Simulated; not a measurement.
**W(100) / 5.0 Å vacuum / W(100): how fine must the k-mesh be?**

A convergence test of the meshes for W(100) / 5.0 Å vacuum / W(100).

Calculated with an electronic-structure code; plane-wave DFT, PBE, PAW files; density and current solved under bias between two reservoirs (Landauer), atoms on ideal sites.

**1. Set-up**

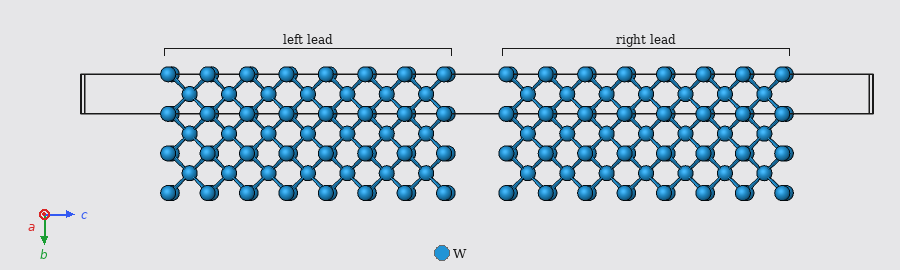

The cell as given, from the side, with the c axis across the page (tungsten blue). 1×3×1 cells are drawn. Some periodic images of atoms are drawn too.

The cell holds 30 atoms: 30 W. Its edges and angles: a = 3.165 Å, b = 3.165 Å, c = 63.307 Å, α = 90.0°, β = 90.0°, γ = 90.0°. It derives from W. Regions: left lead, 15 atoms (15 W); right lead, 15 atoms (15 W). Vacuum lies along c.

**2. Transmission mesh of span 12 Å**

This rung takes 4×4 points for the density and 4×4 for the transmission; the ladder names a rung by the width, 12 Å, that the transmission's count times the spacing of lattice rows has to reach. The coarsest rung comes first, to see how wrong a quick look can be.

Contents of input.yaml:

```yaml
crystal:
  lattice:
    - [3.1648, 0.0, 0.0]
    - [0.0, 3.1648, 0.0]
    - [0.0, 0.0, 63.3072]
  atoms:
    - { symbol: W, position: [0.0, 0.0, 0.1105719413] }
    - { symbol: W, position: [0.5, 0.5, 0.1355675184] }
    - { symbol: W, position: [0.0, 0.0, 0.1605630955] }
    - { symbol: W, position: [0.5, 0.5, 0.1855586726] }
    - { symbol: W, position: [0.0, 0.0, 0.2105542498] }
    - { symbol: W, position: [0.5, 0.5, 0.2355498269] }
    - { symbol: W, position: [0.0, 0.0, 0.260545404] }
    - { symbol: W, position: [0.5, 0.5, 0.2855409811] }
    - { symbol: W, position: [0.0, 0.0, 0.3105365582] }
    - { symbol: W, position: [0.5, 0.5, 0.3355321354] }
    - { symbol: W, position: [0.0, 0.0, 0.3605277125] }
    - { symbol: W, position: [0.5, 0.5, 0.3855232896] }
    - { symbol: W, position: [0.0, 0.0, 0.4105188667] }
    - { symbol: W, position: [0.5, 0.5, 0.4355144439] }
    - { symbol: W, position: [0.0, 0.0, 0.460510021] }
    - { symbol: W, position: [0.0, 0.0, 0.539489979] }
    - { symbol: W, position: [0.5, 0.5, 0.5644855561] }
    - { symbol: W, position: [0.0, 0.0, 0.5894811333] }
    - { symbol: W, position: [0.5, 0.5, 0.6144767104] }
    - { symbol: W, position: [0.0, 0.0, 0.6394722875] }
    - { symbol: W, position: [0.5, 0.5, 0.6644678646] }
    - { symbol: W, position: [0.0, 0.0, 0.6894634418] }
    - { symbol: W, position: [0.5, 0.5, 0.7144590189] }
    - { symbol: W, position: [0.0, 0.0, 0.739454596] }
    - { symbol: W, position: [0.5, 0.5, 0.7644501731] }
    - { symbol: W, position: [0.0, 0.0, 0.7894457502] }
    - { symbol: W, position: [0.5, 0.5, 0.8144413274] }
    - { symbol: W, position: [0.0, 0.0, 0.8394369045] }
    - { symbol: W, position: [0.5, 0.5, 0.8644324816] }
    - { symbol: W, position: [0.0, 0.0, 0.8894280587] }
kpoints:
  mp_grid: { grid: [4, 4, 1] }
hamiltonian:
  xc: pbe
scf:
  occupations: { method: fermi_dirac, width: 0.1 }
  max_iter: 80
output:
  current_voltage:
    leads: [[6, 8], [21, 23]]
    bias: [0.5]
    kmesh: [4, 4]
    de: 0.036
    electrode_ends: [14, 15]
  write_potential: true
  write_density: true
  volumetric_format: npy
```

Command:

```
$ dft run input.yaml --threads 8 --pin off --max-ram 15360MiB --backend cpu --events-out ev --progress --plain --runs-dir out
```

Numbers of over 12 decimals in the logs are rounded to 6 here.

What it wrote:

```text
Engine: dft, aarch64-unknown-linux-gnu
Pseudopotentials: kind: paw
Pseudopotential: W, paw, valence charge 14, recommended cutoff 420 eV (normal), W.paw
Functional definition: PBE
  parameter kappa = 0.804
  parameter beta = 0.066725
  exchange = pbe_x(kappa = kappa, mu = beta*pi^2/3)
  correlation = pbe_c(beta = beta)
Crystal: 30 atoms, lattice volume = 634.082 Å³
Basis set: ecut = 420 eV, 12483 PW (Γ)
Bands: 252, of which v1, the nominal top of the filled ones, is band 210 counted from 1 (209 counted from 0)
Symmetry: 16 space group operations
Space group: P4/mmm (ITA 123), of the structure as read, at distance tolerance 8.6e-5 Å
k-points: 6 of 16
Non-local potential: W, projectors of the file, l = 0: 3, l = 1: 2, l = 2: 2, l = 3: 1
PAW form: soft (Blöchl's): semilocal exchange-correlation on the pseudo side does not see the compensation charge
PAW one-centre angular grid: W, 590 points (default); XC on 64 Gauss nodes
Initial density: superposition of atomic densities (neutral atoms: chi_scale 0, normalization atom), corrected by the library's trained network
Initial wavefunctions: pseudopotential atomic-orbital guess
Functional: x = pbe(κ = 0.804, μ = 0.219515), c = pbe(β = 0.066725)
SCF iter   1: F=—  HF=-311535.449919 eV  |F-HF|=—  |Δ(HF+E_count)|=         —  Δρ=1.09e-2  dr2=3.93e1  ethr=1.77e-3  ⟨swp⟩=7.8  Hψ=6517  notcnv=0
preconditioner: auto → LDOS  [metal: Δε(μ)=0.008 eV  Ē_g=4.861 eV  σ=0.100 eV  W_gap=0.02  n_scr=182 (ndim 8)  ℏωp=19.8 eV  f_vac=0.201  D(μ)=15.70/eV (n_scr^D=102)  β→1.0]
SCF iter   2: F=—  HF=-311535.117546 eV  |F-HF|=—  |Δ(HF+E_count)|=   3.32e-1  Δρ=5.68e-3  dr2=1.19e1  ethr=1.77e-3  ⟨swp⟩=2.2  Hψ=1843  notcnv=0  defer=9
SCF iter   3: F=—  HF=-311535.073011 eV  |F-HF|=—  |Δ(HF+E_count)|=   4.45e-2  Δρ=1.29e-3  dr2=3.88e-1  ethr=1.77e-3  ⟨swp⟩=1.0  Hψ=1500  notcnv=0  defer=9
SCF iter   4: F=—  HF=-311535.055959 eV  |F-HF|=—  |Δ(HF+E_count)|=   1.71e-2  Δρ=4.22e-4  dr2=5.16e-3  ethr=9.25e-5  ⟨swp⟩=2.0  Hψ=2187  notcnv=0  defer=12
SCF iter   5: F=—  HF=-311535.055446 eV  |F-HF|=—  |Δ(HF+E_count)|=   5.13e-4  Δρ=1.25e-4  dr2=2.67e-3  ethr=1.23e-6  ⟨swp⟩=2.3  Hψ=2105  notcnv=0  defer=12
SCF iter   6: F=—  HF=-311535.055486 eV  |F-HF|=—  |Δ(HF+E_count)|=   3.97e-5  Δρ=5.78e-5  dr2=1.37e-4  ethr=6.35e-7  ⟨swp⟩=1.7  Hψ=1578  notcnv=0  defer=12
SCF iter   7: F=—  HF=-311535.055503 eV  |F-HF|=—  |Δ(HF+E_count)|=   1.72e-5  Δρ=1.88e-5  dr2=8.68e-6  ethr=3.25e-8  ⟨swp⟩=2.3  Hψ=2083  notcnv=0  defer=12
SCF iter   8: F=—  HF=-311535.056691 eV  |F-HF|=—  |Δ(HF+E_count)|=   1.19e-3  Δρ=8.25e-6  dr2=2.35e-6  ethr=2.07e-9  ⟨swp⟩=2.5  Hψ=2052  notcnv=0  defer=10
SCF iter   9: F=—  HF=-311535.056691 eV  |F-HF|=—  |Δ(HF+E_count)|=   1.04e-7  Δρ=2.42e-6  dr2=2.95e-7  ethr=5.59e-10  ⟨swp⟩=2.2  Hψ=1973  notcnv=0  defer=10
SCF iter  10: F=-311535.056691 eV  HF=-311535.056691 eV  |F-HF|=7.57e-9  |Δ(HF+E_count)|=   9.49e-9  Δρ=8.17e-7  dr2=1.08e-8  ethr=2.38e-11  ⟨swp⟩=8.3  Hψ=4140  notcnv=0
SCF 1 converged in 10 iterations: F = -311535.056691 eV  dr2 = 1.08e-8
  greatest PAW one-centre occupation: 1.000 electrons in one spin orbital (limit 2), on the W atom at site 29 (counted from 0), in its partial waves of l = 0
bias +0 V, iteration  1: dr2 4.79e-2 eV, mean Fermi level 15.9620 eV
bias +0 V, iteration  2: dr2 2.85e-3 eV, mean Fermi level 15.9643 eV
bias +0 V, iteration  3: dr2 8.88e-4 eV, mean Fermi level 15.9645 eV
bias +0 V, iteration  4: dr2 9.71e-5 eV, mean Fermi level 15.9648 eV
bias +0 V, iteration  5: dr2 2.86e-6 eV, mean Fermi level 15.9649 eV
bias +0 V, iteration  6: dr2 1.89e-7 eV, mean Fermi level 15.9649 eV
bias +0 V, iteration  7: dr2 4.20e-8 eV, mean Fermi level 15.9650 eV
bias +0.5 V, iteration  1: dr2 3.20e2 eV, mean Fermi level 15.9940 eV
bias +0.5 V, iteration  2: dr2 2.31e1 eV, mean Fermi level 15.9799 eV
bias +0.5 V, iteration  3: dr2 1.43e1 eV, mean Fermi level 15.9679 eV
bias +0.5 V, iteration  4: dr2 5.42e-1 eV, mean Fermi level 15.9672 eV
bias +0.5 V, iteration  5: dr2 4.23e-1 eV, mean Fermi level 15.9667 eV
bias +0.5 V, iteration  6: dr2 8.84e-2 eV, mean Fermi level 15.9666 eV
bias +0.5 V, iteration  7: dr2 9.59e-3 eV, mean Fermi level 15.9669 eV
bias +0.5 V, iteration  8: dr2 4.95e-4 eV, mean Fermi level 15.9670 eV
bias +0.5 V, iteration  9: dr2 1.49e-5 eV, mean Fermi level 15.9671 eV
bias +0.5 V, iteration 10: dr2 8.19e-6 eV, mean Fermi level 15.9671 eV
bias +0.5 V, iteration 11: dr2 1.73e-6 eV, mean Fermi level 15.9672 eV
bias +0.5 V, iteration 12: dr2 5.58e-7 eV, mean Fermi level 15.9672 eV
bias +0.5 V, iteration 13: dr2 2.28e-7 eV, mean Fermi level 15.9672 eV
bias +0.5 V, iteration 14: dr2 4.79e-8 eV, mean Fermi level 15.9672 eV
transmission: 26 of 252 steps passed
transmission: 54 of 252 steps passed
[...]
transmission: 252 of 252 steps passed
WARN: The output density's exchange-correlation potential varies sharply where the density is thin. Do not read a vacuum level from v_tot or v_xc, or from such a field of the output density. On a cell that repeats whose density bears no net charge and no dipole along the vacuum's axis use v_es (v_loc + v_h of the components); under efield.dipole_correction with no amplitude use v_es + v_field, which holds any externa [...]
SCF converged after 10 iterations
Free energy (F): -311535.056691 eV
Harris-Foulkes:  -311535.056691 eV  (|F-HF|=7.57e-9)
Internal energy: -311534.310619 eV  (E = F + TS)
E sigma→0 (E₀):  -311534.683655 eV
Entropy (-TS):   -0.746072 eV (-24.869 meV/atom)
Fermi energy:    15.961150 eV
--- Per-component energies (eV) ---
  E_band       = -5192.455435
  E_kinetic    = 13481.816841
  E_local      = -536950.345462  (includes V_loc(G=0)·N_el)
  E_nonlocal   = 27.809347
  E_hartree    = 264572.499048
  E_xc         = -7994.950740
  E_vxc        = -7146.510832  (∫ρ·V_xc dr)
  E_paw        = -256875.912956  (= ΣΔE_a)
  E_vpaw       = -3750.222647  (= ΣTr[D̂ρ^β])
  E_aug_tail   = -0.001747  (compensation charges beyond the density's cutoff)
  E_ewald      = 212204.775050
  E_smearing   = -0.746072  (= −TS)
  E_closure    = -0.000000  (closes the sum)
  Σ components = -311535.056691   (vs F -311535.056691, Δ=0.00e0)
--- Band table (eV; the first three rows and the last of 6) ---
  k-point 0: bands = [... 206 lower, 15.5064, 15.6681, 15.6691, 15.7073, 15.7073, 15.7087, 15.7087, 15.7420, ... 38 higher]
  k-point 1: bands = [... 206 lower, 15.9672, 15.9673, 15.9867, 15.9879, 16.1266, 16.1295, 16.1508, 16.1515, ... 38 higher]
  k-point 2: bands = [... 206 lower, 15.6497, 15.6755, 15.7787, 15.7791, 15.9351, 15.9535, 16.1058, 16.1100, ... 38 higher]
  k-point 5: bands = [... 206 lower, 17.7243, 17.9229, 17.9229, 18.0387, 18.0387, 18.0437, 18.1333, 18.1333, ... 38 higher]
--- Current–voltage curve ---
  leads      : [6, 8] from 7.00 to 29.15 and [21, 23] from 34.15 to 56.31 Å, reservoirs outside 21.10 and 42.21
  electrodes : end at 29.15 and 34.15 Å
  density    : 390 bands, filled at a thermal energy of 1.000e-1 eV; current at 300 K
  bias (V)   current (A)   every other point   every other energy   edges, levels   drop (V)   electrons moved   misfit (meV)   iterations
        +0      0.0000e0            0.0000e0             0.0000e0        0.0000e0     +0.000            0.00e0           69.4   7
      +0.5     6.4428e-7           2.5230e-6            6.4394e-7       2.7520e-9     +0.471           8.18e-3           71.0   14
  At 0 V the conductance is 1.2485e-6 S, 1.2465e13 S/m².
```

The job ended after 3.9 min (8 threads of Arm Neoverse V1, shared host; peak memory 7.8 GiB; 29 min of CPU time).

The run finished; it serves as a test, and its numbers are not taken as the result.

**3. Transmission mesh of span 25 Å**

This rung takes 6×6 points for the density and 8×8 for the transmission; the ladder names a rung by the width, 25 Å, that the transmission's count times the spacing of lattice rows has to reach.

Changes to input.yaml since step 2:

```diff
@@ -37,3 +37,3 @@
 kpoints:
-  mp_grid: { grid: [4, 4, 1] }
+  mp_grid: { grid: [6, 6, 1] }
 hamiltonian:
@@ -47,3 +47,3 @@
     bias: [0.5]
-    kmesh: [4, 4]
+    kmesh: [8, 8]
     de: 0.036
```

What it wrote:

```text
[...]
Crystal: 30 atoms, lattice volume = 634.082 Å³
Basis set: ecut = 420 eV, 12483 PW (Γ)
Bands: 252, of which v1, the nominal top of the filled ones, is band 210 counted from 1 (209 counted from 0)
Symmetry: 16 space group operations
[...]
k-points: 10 of 36
[...]
SCF iter   1: F=—  HF=-311534.802479 eV  |F-HF|=—  |Δ(HF+E_count)|=         —  Δρ=8.38e-3  dr2=2.34e1  ethr=1.77e-3  ⟨swp⟩=7.2  Hψ=10765  notcnv=0
[...]
SCF iter  10: F=-311534.530632 eV  HF=-311534.530632 eV  |F-HF|=1.58e-8  |Δ(HF+E_count)|=   2.85e-9  Δρ=1.23e-6  dr2=3.34e-8  ethr=2.38e-11  ⟨swp⟩=8.9  Hψ=6343  notcnv=0
SCF 1 converged in 10 iterations: F = -311534.530632 eV  dr2 = 3.34e-8
[...]
bias +0 V, iteration  1: dr2 2.44e-2 eV, mean Fermi level 15.9585 eV
bias +0 V, iteration  2: dr2 1.80e-3 eV, mean Fermi level 15.9602 eV
bias +0 V, iteration  3: dr2 3.19e-4 eV, mean Fermi level 15.9603 eV
bias +0 V, iteration  4: dr2 2.05e-5 eV, mean Fermi level 15.9606 eV
bias +0 V, iteration  5: dr2 2.05e-6 eV, mean Fermi level 15.9608 eV
bias +0 V, iteration  6: dr2 3.15e-7 eV, mean Fermi level 15.9609 eV
bias +0 V, iteration  7: dr2 5.95e-8 eV, mean Fermi level 15.9610 eV
bias +0.5 V, iteration  1: dr2 2.51e2 eV, mean Fermi level 15.9563 eV
bias +0.5 V, iteration  2: dr2 2.04e1 eV, mean Fermi level 15.9593 eV
bias +0.5 V, iteration  3: dr2 3.84e0 eV, mean Fermi level 15.9686 eV
bias +0.5 V, iteration  4: dr2 2.93e-1 eV, mean Fermi level 15.9652 eV
bias +0.5 V, iteration  5: dr2 6.89e-2 eV, mean Fermi level 15.9664 eV
bias +0.5 V, iteration  6: dr2 1.40e-2 eV, mean Fermi level 15.9663 eV
bias +0.5 V, iteration  7: dr2 8.93e-4 eV, mean Fermi level 15.9663 eV
bias +0.5 V, iteration  8: dr2 1.87e-5 eV, mean Fermi level 15.9663 eV
bias +0.5 V, iteration  9: dr2 4.79e-6 eV, mean Fermi level 15.9662 eV
bias +0.5 V, iteration 10: dr2 3.10e-7 eV, mean Fermi level 15.9662 eV
bias +0.5 V, iteration 11: dr2 8.17e-8 eV, mean Fermi level 15.9662 eV
transmission: 63 of 630 steps passed
transmission: 126 of 630 steps passed
[...]
transmission: 630 of 630 steps passed
[...]
SCF converged after 10 iterations
Free energy (F): -311534.530632 eV
[...]
Internal energy: -311533.871740 eV  (E = F + TS)
E sigma→0 (E₀):  -311534.201186 eV
Entropy (-TS):   -0.658893 eV (-21.963 meV/atom)
Fermi energy:    15.960777 eV
[...]
--- Band table (eV; the first three rows and the last of 10) ---
  k-point 0: bands = [... 206 lower, 15.5075, 15.6537, 15.6547, 15.6676, 15.6679, 15.6969, 15.6969, 15.6984, ... 38 higher]
  k-point 1: bands = [... 206 lower, 15.9209, 16.0619, 16.0635, 16.0830, 16.0830, 16.0835, 16.0836, 16.2068, ... 38 higher]
  k-point 2: bands = [... 206 lower, 15.6658, 15.6736, 15.6740, 15.6824, 15.9578, 15.9586, 16.1217, 16.1258, ... 38 higher]
  k-point 9: bands = [... 206 lower, 17.6952, 17.8631, 17.8631, 18.0124, 18.0124, 18.0146, 18.1010, 18.1010, ... 38 higher]
--- Current–voltage curve ---
[...]
electrodes : end at 29.15 and 34.15 Å
  density    : 391 bands, filled at a thermal energy of 1.000e-1 eV; current at 300 K
[...]
At 0 V the conductance is 1.2381e-5 S, 1.2361e14 S/m².
```

The job ended after 6.6 min (8 threads; peak memory 11 GiB).

The run finished; it serves as a test, and its numbers are not taken as the result.

(Part 1 of 2 ends here.)

[Logs are printed without paths, hosts, clocks, repeated set-up lines and the standing remarks that a program may print on its own settings, such as how far it seeks lower states.]

[Hosts, paths, dates, database ids (printed as entryN), source tags and the programs' standing remarks are cut or masked in the printed files.]
